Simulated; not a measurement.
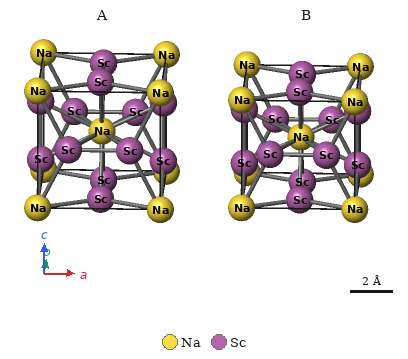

Two geometries of solid NaSc$_{3}$ (built on the A15_223 type) (coarse preliminary run), drawn at one scale. One is the start of a relaxation, the other its converged end. Style: ball-and-stick. Shown: the cell of the calculation, from a free direction.

Computed with an electronic-structure code, DFT PBE, scalar-relativistic, plane waves, PAW. Settings: plane-wave cutoff 420 eV; k-point mesh 4 × 4 × 4; occupations gaussian; smearing width 0.1 eV; no spin polarisation; cell and atoms relaxed; force threshold 0.04 eV/Å; at most 70 steps.

Which one is relaxed?

Structure A is the relaxed one. Case: A15 type (Pm-3n, No. 223). No atom moves by more than 0.005 Å relative to the cell. Cell: a = b = c 5.463 → 5.926 Å (+8.5 %). Volume +27.7 %. Near-neighbour distances that change, for instance: Sc–Sc 3.345 → 3.629 Å, Na–Sc 3.054 → 3.313 Å, Sc–Sc 2.731 → 2.963 Å. The space group stays Pm-3n (No. 223). After 3 accepted moves (4 points after the start) the energy has fallen by 1.704 eV per cell of the calculation. All forces vanish by symmetry, so only the cell relaxes. The pressure goes from 14.32 to 0.15 GPa. At 1 point the geometry stayed and the basis and grid were re-selected for the new cell (energy shift of 6.8 meV per cell of the calculation at most each time). Cost: 31 s on 1 thread of Intel(R) Xeon(R) Platinum 8488C (Sapphire Rapids) (shared host), peak memory 0.49 GiB.
